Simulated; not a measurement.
# interstitial Tl in Tl: molecular dynamics, part 2 of 2

Aim: see whether the interstitial stays in its void or moves on. The start is relaxed first. Runs: 120 steps of 3 fs at constant energy, with velocities drawn for 1200 K; 170 steps of 3 fs under a Langevin thermostat at 840 K. The host cell (hcp) has 12 atoms; the extra atom is the last.

DFT PBE, plane waves, PAW, scalar-relativistic, no spin polarisation. Earlier steps stand in the parts before.

### Step 7. Snapshots as a file

Extended XYZ, with forces in eV/Å:

```xyz
13
Lattice="6.920 0.000 0.000 -5.190 8.989 0.000 0.000 0.000 5.533" Properties=species:S:1:pos:R:3:forces:R:3 pbc="T T T" time_fs=45.0 T=750 dE=0.6984
Tl    0.917   -0.428   -1.119   -0.791    0.378    1.203
Tl    0.268    2.675    3.411   -0.430    0.145    1.502
Tl   -1.925    3.140    0.502    0.635   -1.018   -0.483
Tl   -1.853    4.840    2.870    0.132    0.158    0.066
Tl   -3.429    5.469   -0.232   -0.893    0.788    0.107
Tl   -3.277    7.622    2.032    0.466   -0.175   -1.471
Tl    3.712    0.183    0.066    0.176    0.265    0.258
Tl    3.280    1.813    2.986    0.370   -0.267    0.433
Tl    1.567    2.851    0.736   -0.055    0.193   -1.212
Tl    1.707    5.323    2.666    0.176    0.152   -0.002
Tl   -0.154    6.195    0.193    0.411   -0.197    0.433
Tl   -0.366    7.682    3.169    0.058    0.249   -0.451
Tl   -0.356    0.573    1.488   -0.256   -0.670   -0.383
13
Lattice="6.920 0.000 0.000 -5.190 8.989 0.000 0.000 0.000 5.533" Properties=species:S:1:pos:R:3:forces:R:3 pbc="T T T" time_fs=90.0 T=476 dE=1.1240
Tl    0.971   -0.401   -1.031   -1.124    0.279    0.864
Tl    0.401    2.647    3.378   -0.749   -0.001    1.671
Tl   -1.935    3.132    0.475    0.586   -1.121   -0.580
Tl   -1.849    4.725    2.879    0.212    0.208    0.064
Tl   -3.257    5.544   -0.221   -1.215    0.856    0.121
Tl   -3.323    7.571    2.126    0.400   -0.083   -1.521
Tl    3.603    0.171    0.068    0.584    0.380    0.322
Tl    3.272    1.772    2.919    0.554   -0.333    0.446
Tl    1.528    2.908    0.712    0.071    0.294   -1.357
Tl    1.641    5.327    2.672    0.294    0.139   -0.010
Tl   -0.204    6.271    0.207    0.608   -0.355    0.526
Tl   -0.339    7.664    3.174   -0.008    0.407   -0.469
Tl   -0.417    0.605    1.412   -0.214   -0.671   -0.075
13
Lattice="6.920 0.000 0.000 -5.190 8.989 0.000 0.000 0.000 5.533" Properties=species:S:1:pos:R:3:forces:R:3 pbc="T T T" time_fs=135.0 T=634 dE=0.8780
Tl    0.926   -0.352   -0.871   -0.502   -0.463   -0.883
Tl    0.465    2.619    3.488   -0.723   -0.278   -0.107
Tl   -1.894    3.026    0.393   -0.020   -0.039   -0.459
Tl   -1.826    4.630    2.893    0.106    0.223   -0.047
Tl   -3.196    5.691   -0.201   -0.829   -0.151   -0.239
Tl   -3.333    7.516    2.087    0.094    0.583    0.004
Tl    3.548    0.195    0.098    0.826    0.299    0.029
Tl    3.313    1.702    2.891    0.263   -0.079    0.187
Tl    1.496    2.992    0.574    0.269    0.254    0.382
Tl    1.603    5.342    2.677    0.325   -0.192    0.079
Tl   -0.197    6.315    0.266    0.514   -0.355    0.066
Tl   -0.314    7.684    3.139   -0.220    0.315    0.093
Tl   -0.499    0.578    1.334   -0.103   -0.117    0.896
13
Lattice="6.920 0.000 0.000 -5.190 8.989 0.000 0.000 0.000 5.533" Properties=species:S:1:pos:R:3:forces:R:3 pbc="T T T" time_fs=180.0 T=385 dE=1.2649
Tl    0.834   -0.343   -0.787    0.203   -0.601   -1.498
Tl    0.460    2.563    3.588   -0.700   -0.539   -1.730
Tl   -1.853    2.916    0.269   -0.445    0.936   -0.133
Tl   -1.794    4.557    2.902   -0.045    0.298   -0.244
Tl   -3.213    5.825   -0.206   -0.324   -0.999   -0.700
Tl   -3.333    7.514    2.044   -0.029    0.853    0.884
Tl    3.565    0.244    0.130    0.219   -0.030   -0.377
Tl    3.378    1.626    2.884   -0.124    0.334    0.105
Tl    1.494    3.102    0.471    0.700    0.246    1.818
Tl    1.596    5.340    2.692    0.348   -0.357    0.279
Tl   -0.144    6.325    0.331    0.152   -0.280   -0.413
Tl   -0.309    7.730    3.113   -0.337   -0.160    0.659
Tl   -0.588    0.537    1.339    0.380    0.298    1.350
13
Lattice="6.920 0.000 0.000 -5.190 8.989 0.000 0.000 0.000 5.533" Properties=species:S:1:pos:R:3:forces:R:3 pbc="T T T" time_fs=225.0 T=570 dE=0.9780
Tl    0.752   -0.385   -0.831    0.030   -0.058   -0.501
Tl    0.394    2.462    3.548    0.019   -0.259   -0.673
Tl   -1.850    2.887    0.133   -0.289    1.017    0.244
Tl   -1.766    4.513    2.887   -0.169    0.464   -0.467
Tl   -3.263    5.872   -0.270   -0.037   -0.934   -0.298
Tl   -3.334    7.588    2.072    0.001    0.399    0.269
Tl    3.603    0.291    0.129   -0.377   -0.362   -0.389
Tl    3.433    1.582    2.886   -0.393    0.705    0.084
Tl    1.549    3.230    0.517    0.248   -0.262    0.721
Tl    1.622    5.308    2.732    0.396   -0.089    0.410
Tl   -0.075    6.309    0.361   -0.119   -0.134   -0.358
Tl   -0.336    7.759    3.146   -0.397   -0.867    0.744
Tl   -0.637    0.523    1.458    1.088    0.379    0.214
13
Lattice="6.920 0.000 0.000 -5.190 8.989 0.000 0.000 0.000 5.533" Properties=species:S:1:pos:R:3:forces:R:3 pbc="T T T" time_fs=270.0 T=620 dE=0.8997
Tl    0.674   -0.434   -0.924   -0.228    0.258    0.573
Tl    0.329    2.341    3.445    0.612    0.806    0.909
Tl   -1.873    2.951    0.019    0.036    0.504    0.495
Tl   -1.751    4.512    2.828   -0.073    0.517   -0.568
Tl   -3.319    5.833   -0.360    0.024   -0.444    0.331
Tl   -3.333    7.698    2.123    0.263   -0.257   -0.713
Tl    3.610    0.307    0.095   -0.357   -0.261    0.056
Tl    3.452    1.602    2.896   -0.367    0.735   -0.078
Tl    1.629    3.333    0.635   -0.173   -0.776   -0.335
Tl    1.685    5.268    2.810    0.264    0.268    0.370
Tl   -0.015    6.279    0.360   -0.058   -0.112    0.061
Tl   -0.400    7.711    3.243   -0.279   -0.863    0.075
Tl   -0.596    0.538    1.597    0.336   -0.375   -1.176
13
Lattice="6.920 0.000 0.000 -5.190 8.989 0.000 0.000 0.000 5.533" Properties=species:S:1:pos:R:3:forces:R:3 pbc="T T T" time_fs=315.0 T=553 dE=1.0037
Tl    0.576   -0.463   -0.969   -0.116    0.130    0.697
Tl    0.317    2.296    3.424    0.533    1.500    1.502
Tl   -1.893    3.062   -0.049    0.238   -0.184    0.495
Tl   -1.744    4.560    2.718    0.079    0.362   -0.385
Tl   -3.371    5.752   -0.420    0.266    0.163    0.869
Tl   -3.308    7.785    2.113    0.441   -0.635   -0.793
Tl    3.585    0.300    0.064   -0.128    0.104    0.187
Tl    3.439    1.689    2.899   -0.028    0.372   -0.115
Tl    1.694    3.366    0.727   -0.360   -0.811   -0.618
Tl    1.771    5.251    2.919   -0.180    0.294   -0.146
Tl    0.040    6.237    0.365    0.073   -0.202    0.432
Tl   -0.489    7.586    3.348   -0.070   -0.291   -0.644
Tl   -0.525    0.519    1.630   -0.749   -0.801   -1.482
13
Lattice="6.920 0.000 0.000 -5.190 8.989 0.000 0.000 0.000 5.533" Properties=species:S:1:pos:R:3:forces:R:3 pbc="T T T" time_fs=360.0 T=664 dE=0.8320
Tl    0.471   -0.481   -0.958    0.351   -0.144   -0.363
Tl    0.351    2.378    3.529   -0.062    0.481    0.380
Tl   -1.892    3.157   -0.072    0.337   -0.682    0.310
Tl   -1.730    4.640    2.574    0.019    0.016    0.189
Tl   -3.396    5.686   -0.399    0.525    0.701    1.143
Tl   -3.245    7.816    2.034    0.032   -0.601   -0.177
Tl    3.548    0.302    0.045    0.113    0.389   -0.200
Tl    3.423    1.811    2.892    0.308   -0.014   -0.017
Tl    1.725    3.323    0.764   -0.499   -0.557   -0.447
Tl    1.839    5.260    3.013   -0.543    0.063   -0.831
Tl    0.101    6.177    0.407    0.125   -0.155    0.328
Tl   -0.586    7.431    3.397    0.096    0.213   -0.614
Tl   -0.516    0.437    1.541   -0.802    0.290    0.298
```

Reading of run 1. The temperature starts at 1200 K and averages 565 K in the second half, where it still rises, from 385 to 664 K; a mean near half the start is what vibrations about a minimum give, since they share energy equally between motion and strain. The total energy strays from its start by at most 0.07 meV/atom, under 0.1 % of the mean kinetic energy, so a step of 3 fs is short enough over this time. No atom gets farther than 0.60 Å from its start, with the drift of the whole removed, against a typical distance of 3.0 Å between sites at the start. The interstitial Tl13 strays up to 0.37 Å from where this run began and ends 0.22 Å from it (the host's drift taken out), so it has kept its site.

### Step 8. Run 2

170 steps of 3 fs under a Langevin thermostat at 840 K, starting from the last frame of an earlier run, with new velocities.

The input, input.yaml:

```yaml
accuracy: low
crystal:
  lattice:
    - [6.92, 0.0, 0.0]
    - [-5.19, 8.989344, 0.0]
    - [0.0, 0.0, 5.53254]
  atoms:
    - { symbol: Tl, position: [0.02794032, -0.0534783, -0.1731668] }
    - { symbol: Tl, position: [0.24912493, 0.26454251, 0.63788313] }
    - { symbol: Tl, position: [-0.01002565, 0.35118295, -0.01293703] }
    - { symbol: Tl, position: [0.13705066, 0.51615401, 0.46523199] }
    - { symbol: Tl, position: [-0.01639723, 0.6325505, -0.07208129] }
    - { symbol: Tl, position: [0.18311318, 0.86944972, 0.36758485] }
    - { symbol: Tl, position: [0.53781987, 0.03355663, 0.00820763] }
    - { symbol: Tl, position: [0.6457813, 0.20147008, 0.52280553] }
    - { symbol: Tl, position: [0.5266081, 0.36969781, 0.13808187] }
    - { symbol: Tl, position: [0.70457196, 0.58510229, 0.54453709] }
    - { symbol: Tl, position: [0.52995446, 0.68718186, 0.07355431] }
    - { symbol: Tl, position: [0.53536887, 0.82668738, 0.61397679] }
    - { symbol: Tl, position: [-0.03814955, 0.04864225, 0.27858421] }
basis:
  ecutwfc: 420.0
kpoints:
  mp_grid: { grid: [2, 1, 2] }
hamiltonian:
  xc: pbe
scf:
  occupations: { method: fermi_dirac, width: 0.05 }
  lower_state_search: "off"
md:
  timestep: 3
  n_steps: 170
  ensemble: nvt_langevin
  temperature: 840.0
  initial_velocities: maxwell_boltzmann
  seed: 33878
  friction: 0.005
```

Run with:

```
$ dft run input.yaml --threads 1 --pin off --max-ram 3072MiB --backend cpu --events-out ev --progress --plain --runs-dir out
```

The program printed, cut to the lines that bear on the results:

```text
Warning: md: disabling space-group detection — thermal motion breaks the input geometry's symmetry, so no spatial operation reduces the k-mesh or symmetrises the density; time reversal is kept, so that k and −k are solved as one point where they differ and the mesh holds both, and exact [...]
Warning: RAYON_NUM_THREADS=1 ignored (pool sized by the plan → 1); use --threads N
[...]
Pseudopotentials: kind: paw
Pseudopotential: Tl, paw, valence charge 13, recommended cutoff 420 eV (normal), Tl.paw
Functional definition: PBE
[...]
Crystal: 13 atoms, lattice volume = 344.159 Å³
[...]
md step     9: t =    27.00 fs  T =   676.6 K  F+E_penalty+E_count = -148771.13193990 eV  E_kin = 1.136997 eV  (5 SCF iters)
[...]
md step    18: t =    54.00 fs  T =   707.4 K  F+E_penalty+E_count = -148770.95549316 eV  E_kin = 1.188638 eV  (5 SCF iters)
[...]
md step    27: t =    81.00 fs  T =   471.6 K  F+E_penalty+E_count = -148770.88757171 eV  E_kin = 0.792440 eV  (5 SCF iters)
[...]
md step    34: t =   102.00 fs  T =   472.8 K  F+E_penalty+E_count = -148770.90355623 eV  E_kin = 0.794424 eV  (5 SCF iters)
md step    35: t =   105.00 fs  T =   470.7 K  F+E_penalty+E_count = -148770.90773799 eV  E_kin = 0.790880 eV  (5 SCF iters)
```

### Step 9. The output, continued: dynamics from the last frame of the run before

Output, continued, cut to the lines that bear on the results:

```text
md step    36: t =   108.00 fs  T =   519.6 K  F+E_penalty+E_count = -148770.91059127 eV  E_kin = 0.873194 eV  (5 SCF iters)
[...]
md step    57: t =   171.00 fs  T =   527.8 K  F+E_penalty+E_count = -148770.91409335 eV  E_kin = 0.886980 eV  (4 SCF iters)
[...]
md step    78: t =   234.00 fs  T =   702.8 K  F+E_penalty+E_count = -148770.80922736 eV  E_kin = 1.180916 eV  (4 SCF iters)
[...]
  atom   3  Tl     0.66036991    -0.24557640    -0.54485962
  atom   4  Tl    -0.30913819    -0.63379461    -0.10502812
  atom   5  Tl     1.11539632     0.87476271     0.91781509
  atom   6  Tl    -1.31428300    -0.41080100     0.34664546
  atom   7  Tl     0.47547366     0.45882738    -0.11620088
  atom   8  Tl     1.54530248    -0.44982966     0.27613782
[...]
--- MD trajectory: 170 steps, t = 0.0 → 510.0 fs ---
  final state: T = 763.7 K   F+E_penalty+E_count = -148770.04270765 eV   E_kin = 1.283327 eV
```

It took 13 min on 1 thread of Arm Neoverse V2, shared host; peak memory 0.68 GiB.

### Step 10. The trajectory

The trajectory, every 13 steps (energies from step 0); msd is the mean square displacement from the start, the centre of mass held:

| time (fs) | T (K) | potential energy change (meV/atom) | msd Tl (Å²) |
| --- | --- | --- | --- |
| 0.0 | 775 | 0.0 | 0.000 |
| 39.0 | 743 | 9.0 | 0.013 |
| 78.0 | 540 | 20.8 | 0.041 |
| 117.0 | 507 | 19.5 | 0.062 |
| 156.0 | 551 | 16.8 | 0.074 |
| 195.0 | 608 | 23.3 | 0.084 |
| 234.0 | 703 | 27.1 | 0.091 |
| 273.0 | 806 | 10.9 | 0.098 |
| 312.0 | 803 | 3.8 | 0.109 |
| 351.0 | 686 | 14.5 | 0.135 |
| 390.0 | 896 | 18.8 | 0.171 |
| 429.0 | 909 | 42.4 | 0.218 |
| 468.0 | 875 | 59.3 | 0.259 |
| 507.0 | 794 | 84.4 | 0.303 |
| 510.0 | 764 | 86.1 | 0.307 |

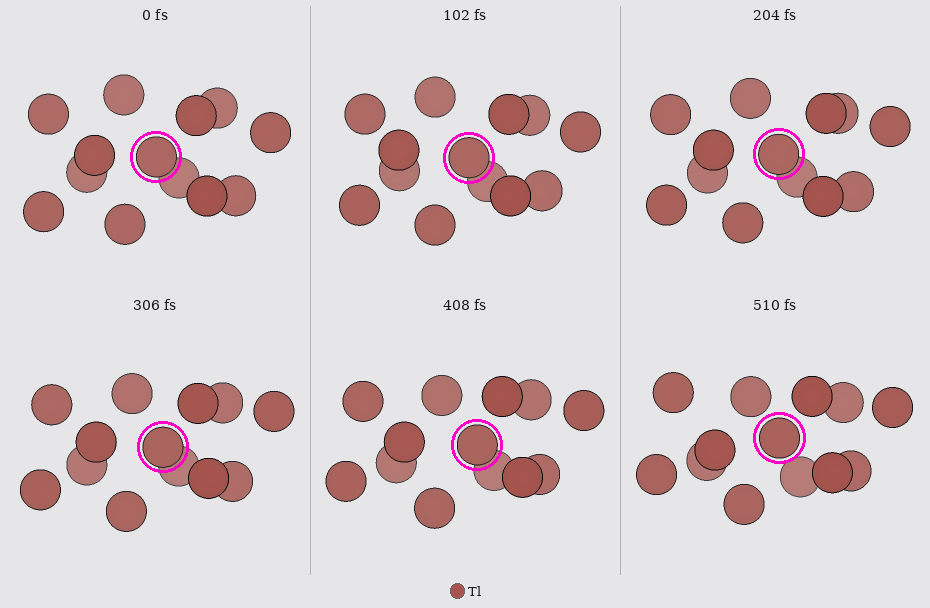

The system at six times, viewed slightly off an axis. Each atom of the cell is drawn once, at one copy chosen for all pictures, so bonds across the cell's faces may be missing. Atoms are followed across the cell's faces.

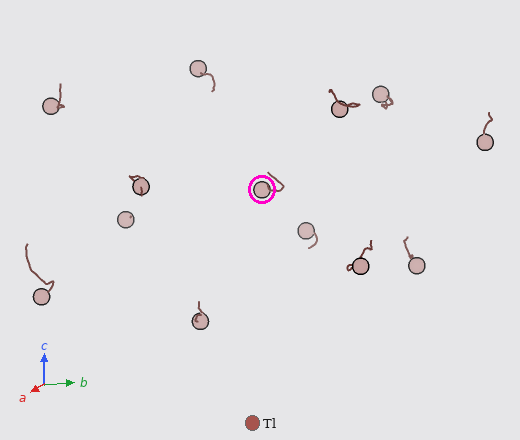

The track of every atom over the whole run, drawn from its starting place (pale balls).

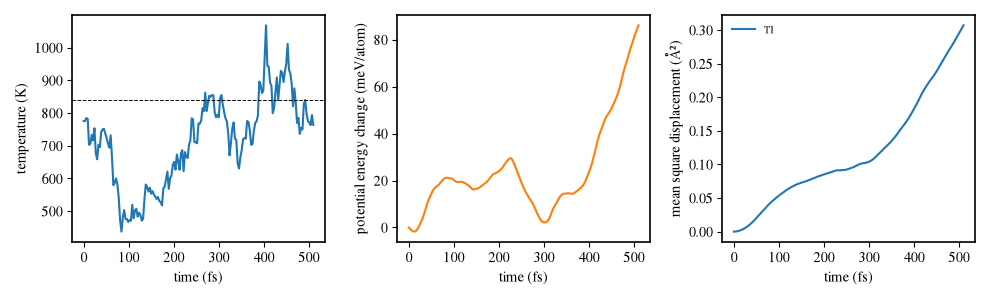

Traces against time; each panel has its own scale. The dashed line is the set temperature.

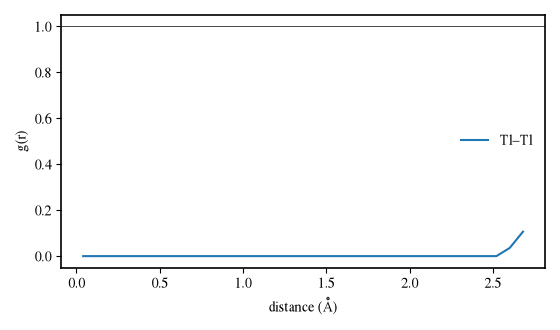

Pair distribution functions over the second half of the run, in bins of 0.08 Å, lightly smoothed, out to 2.8 Å.

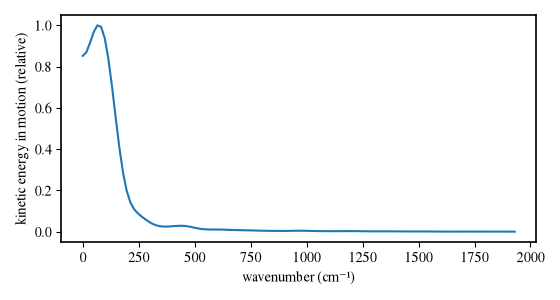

Power spectrum of the mass-weighted velocities; a run of 510 fs resolves no finer than about 130 cm⁻¹.

### Step 11. Frames from the trajectory

Extended XYZ, with forces in eV/Å:

```xyz
13
Lattice="6.920 0.000 0.000 -5.190 8.989 0.000 0.000 0.000 5.533" Properties=species:S:1:pos:R:3:forces:R:3 pbc="T T T" time_fs=63.0 T=662 dE=0.2285
Tl    0.520   -0.418   -0.946    0.463   -0.007   -0.359
Tl    0.352    2.395    3.564   -0.126    0.595    0.339
Tl   -1.976    3.001    0.046    0.170    0.407   -0.479
Tl   -1.775    4.607    2.602    0.206    0.246    0.471
Tl   -3.374    5.867   -0.243    0.399   -0.540    0.525
Tl   -3.216    7.612    2.211    0.105    0.690   -0.829
Tl    3.615    0.269   -0.080   -0.591    0.007    0.154
Tl    3.437    1.945    2.678    0.609   -0.658    1.151
Tl    1.671    3.096    0.762   -0.834    0.583   -0.711
Tl    1.803    5.447    3.043   -0.268   -0.926   -0.620
Tl    0.121    6.271    0.425    0.069   -0.550    0.541
Tl   -0.521    7.436    3.416    0.171    0.400   -0.990
Tl   -0.533    0.530    1.464   -0.375   -0.247    0.808
13
Lattice="6.920 0.000 0.000 -5.190 8.989 0.000 0.000 0.000 5.533" Properties=species:S:1:pos:R:3:forces:R:3 pbc="T T T" time_fs=126.0 T=489 dE=0.2441
Tl    0.612   -0.460   -0.939   -0.115    0.742    0.118
Tl    0.385    2.579    3.642   -0.145   -0.029   -0.367
Tl   -2.129    2.950    0.061    0.472    0.719   -0.582
Tl   -1.758    4.633    2.638    0.180    0.333    0.482
Tl   -3.244    5.989   -0.039    0.044   -1.427   -0.971
Tl   -3.216    7.615    2.219    0.150    1.198   -0.092
Tl    3.580    0.262   -0.078   -0.388   -0.325    0.084
Tl    3.567    1.936    2.681   -0.103   -0.456    0.916
Tl    1.616    3.008    0.678   -0.561    0.460    0.366
Tl    1.756    5.495    2.996    0.314   -1.071    0.187
Tl    0.183    6.307    0.497   -0.140   -0.278   -0.404
Tl   -0.439    7.576    3.331    0.031    0.065   -0.019
Tl   -0.609    0.515    1.524    0.261    0.069    0.281
13
Lattice="6.920 0.000 0.000 -5.190 8.989 0.000 0.000 0.000 5.533" Properties=species:S:1:pos:R:3:forces:R:3 pbc="T T T" time_fs=192.0 T=601 dE=0.2998
Tl    0.734   -0.482   -0.859   -1.055    0.771    0.259
Tl    0.480    2.813    3.690   -0.270   -1.214   -0.736
Tl   -2.173    2.966    0.027    0.547    0.113    0.050
Tl   -1.735    4.615    2.780    0.129    0.957   -0.140
Tl   -3.116    5.932   -0.049   -0.250   -0.794   -0.285
Tl   -3.184    7.769    2.255   -0.268   -0.006   -0.335
Tl    3.454    0.193    0.005    0.349    0.339    0.103
Tl    3.725    1.951    2.773   -0.640   -0.346    0.300
Tl    1.581    3.078    0.667   -0.093    0.041    1.112
Tl    1.741    5.348    2.977    0.547    0.555   -0.059
Tl    0.132    6.219    0.408    0.193   -0.184   -0.172
Tl   -0.422    7.754    3.337    0.273   -0.848    0.147
Tl   -0.581    0.505    1.630    0.537    0.616   -0.244
13
Lattice="6.920 0.000 0.000 -5.190 8.989 0.000 0.000 0.000 5.533" Properties=species:S:1:pos:R:3:forces:R:3 pbc="T T T" time_fs=255.0 T=768 dE=0.2205
Tl    0.651   -0.454   -0.782   -0.321    0.120   -0.660
Tl    0.555    2.762    3.660   -0.131   -1.127    0.445
Tl   -2.107    2.995   -0.029    0.390   -0.488    0.794
Tl   -1.691    4.717    2.987    0.286    1.003   -0.928
Tl   -3.109    5.802    0.010   -0.481   -0.033    0.244
Tl   -3.309    7.876    2.157    0.010   -0.683    0.639
Tl    3.387    0.185    0.104    0.783    0.671   -0.479
Tl    3.787    2.065    2.780   -0.612   -0.562   -0.062
Tl    1.430    3.194    0.848    0.208   -0.053   -0.313
Tl    1.827    5.323    3.034    0.387    0.870   -0.096
Tl    0.067    6.179    0.311    0.245    0.005    0.203
Tl   -0.399    7.818    3.242   -0.071   -0.537   -0.090
Tl   -0.410    0.620    1.610   -0.693    0.815    0.303
13
Lattice="6.920 0.000 0.000 -5.190 8.989 0.000 0.000 0.000 5.533" Properties=species:S:1:pos:R:3:forces:R:3 pbc="T T T" time_fs=318.0 T=775 dE=0.0887
Tl    0.449   -0.419   -0.832    0.772   -0.425   -0.002
Tl    0.610    2.500    3.708    0.146    0.433    1.344
Tl   -1.924    3.000    0.107    0.298   -0.442    0.076
Tl   -1.615    4.822    3.073    0.433    0.396   -0.601
Tl   -3.140    5.607    0.151   -0.741    0.633   -0.036
Tl   -3.316    7.850    2.175    0.350    0.056   -0.144
Tl    3.501    0.302    0.100   -0.054    0.195   -0.366
Tl    3.775    2.180    2.813   -0.433   -0.606    0.338
Tl    1.388    3.277    1.014    0.506    0.276   -1.035
Tl    1.989    5.458    3.034   -0.155   -0.111    0.437
Tl    0.047    6.168    0.307    0.182    0.095    0.221
Tl   -0.327    7.865    3.144   -0.457   -0.129   -0.277
Tl   -0.295    0.827    1.607   -0.848   -0.371    0.045
13
Lattice="6.920 0.000 0.000 -5.190 8.989 0.000 0.000 0.000 5.533" Properties=species:S:1:pos:R:3:forces:R:3 pbc="T T T" time_fs=384.0 T=775 dE=0.2248
Tl    0.447   -0.473   -0.766    0.719   -0.512    0.388
Tl    0.770    2.398    3.946   -0.310    0.488   -0.297
Tl   -1.929    2.916    0.276    0.273    0.728   -0.631
Tl   -1.486    4.861    3.114    0.274   -0.247    0.029
Tl   -3.270    5.447    0.339   -0.182    0.598   -0.579
Tl   -3.310    7.797    2.180    0.651    1.182   -0.691
Tl    3.543    0.463    0.024   -0.560   -0.866   -0.141
Tl    3.650    2.099    2.877   -0.092   -0.091    0.274
Tl    1.301    3.367    1.008    0.597    0.148    0.539
Tl    2.175    5.542    3.136   -0.704   -0.981    0.747
Tl    0.038    6.163    0.349   -0.132    0.356    0.001
Tl   -0.267    7.870    3.113   -0.612   -0.060   -0.049
Tl   -0.360    0.938    1.675    0.078   -0.743    0.410
13
Lattice="6.920 0.000 0.000 -5.190 8.989 0.000 0.000 0.000 5.533" Properties=species:S:1:pos:R:3:forces:R:3 pbc="T T T" time_fs=447.0 T=927 dE=0.6442
Tl    0.440   -0.525   -0.660    0.329   -0.355   -0.298
Tl    0.917    2.387    4.050   -1.436    0.209   -0.973
Tl   -1.937    2.884    0.402    0.171    0.698   -0.452
Tl   -1.317    4.894    3.212   -0.078   -0.583   -0.067
Tl   -3.501    5.336    0.451    0.689    0.569    0.365
Tl   -3.124    7.854    2.089   -0.248    0.424   -0.279
Tl    3.444    0.477   -0.192   -0.077   -0.921    0.546
Tl    3.423    1.939    2.868    0.982    0.318   -0.828
Tl    1.227    3.363    1.022    0.324    0.030    1.639
Tl    2.261    5.609    3.429   -0.466   -0.681   -0.777
Tl    0.039    6.121    0.381   -0.475    0.549    0.096
Tl   -0.328    7.853    3.066   -0.156   -0.262    0.406
Tl   -0.407    0.822    1.762    0.443    0.005    0.623
13
Lattice="6.920 0.000 0.000 -5.190 8.989 0.000 0.000 0.000 5.533" Properties=species:S:1:pos:R:3:forces:R:3 pbc="T T T" time_fs=510.0 T=764 dE=1.1192
Tl    0.372   -0.551   -0.597    0.128   -0.189   -0.538
Tl    0.796    2.375    3.998   -1.065    0.689    1.096
Tl   -1.980    2.934    0.475    0.660   -0.246   -0.545
Tl   -1.241    4.898    3.306   -0.309   -0.634   -0.105
Tl   -3.670    5.296    0.571    1.115    0.875    0.918
Tl   -2.954    7.937    1.926   -1.314   -0.411    0.347
Tl    3.362    0.286   -0.348    0.475    0.459   -0.116
Tl    3.258    1.994    2.694    1.545   -0.450    0.276
Tl    1.232    3.363    1.179   -0.834   -0.020   -0.042
Tl    2.262    5.612    3.594   -0.113   -0.341   -1.683
Tl    0.035    6.160    0.463   -0.592    0.150    0.008
Tl   -0.419    7.780    3.001    0.600   -0.218    0.657
Tl   -0.253    0.660    1.969   -0.297    0.336   -0.273
```

On run 2: Against a set 840 K the second half averages 813 K with a spread of 82 K (in equilibrium 13 atoms would scatter by about 190 K, over a far longer run). The farthest move is 0.90 Å against a mean nearest distance of 2.9 Å: a large displacement, and the run is too short to tell whether atoms leave their places. The interstitial Tl13 strays up to 0.43 Å from where this run began and ends 0.33 Å from it (the host's drift taken out), so it has kept its site.

### Step 12. Results

The summary covers parts 1 to 2.

| quantity | value |
| --- | --- |
| relaxation of the start | 15 moves, 19.309 eV lower |
| run 1: length | 120 steps of 3 fs |
| run 1: temperature, first and last step | 1200 and 664 K |
| run 1: temperature, second half | mean 565 K, from 381 to 664 K |
| run 1: potential energy, second half | +76 meV/atom from this run's first step |
| run 1: largest change of the total energy | 0.07 meV/atom |
| run 1: mean square displacement, second half | Tl 0.134 Å² |
| run 2: length | 170 steps of 3 fs |
| run 2: temperature, first and last step | 775 and 764 K |
| run 2: temperature, second half | mean 813 K, from 630 to 1068 K |
| run 2: potential energy, second half | +30 meV/atom from this run's first step |
| run 2: mean square displacement, second half | Tl 0.178 Å² |

Mean temperatures of the second halves: 565 K, 813 K. In the last run: the interstitial Tl13 strays up to 0.43 Å from where this run began and ends 0.33 Å from it (the host's drift taken out), so it has kept its site. 510 fs on 13 atoms is far too short and small for converged averages. The settings are cheap ones for dynamics (low accuracy level or one k-point).
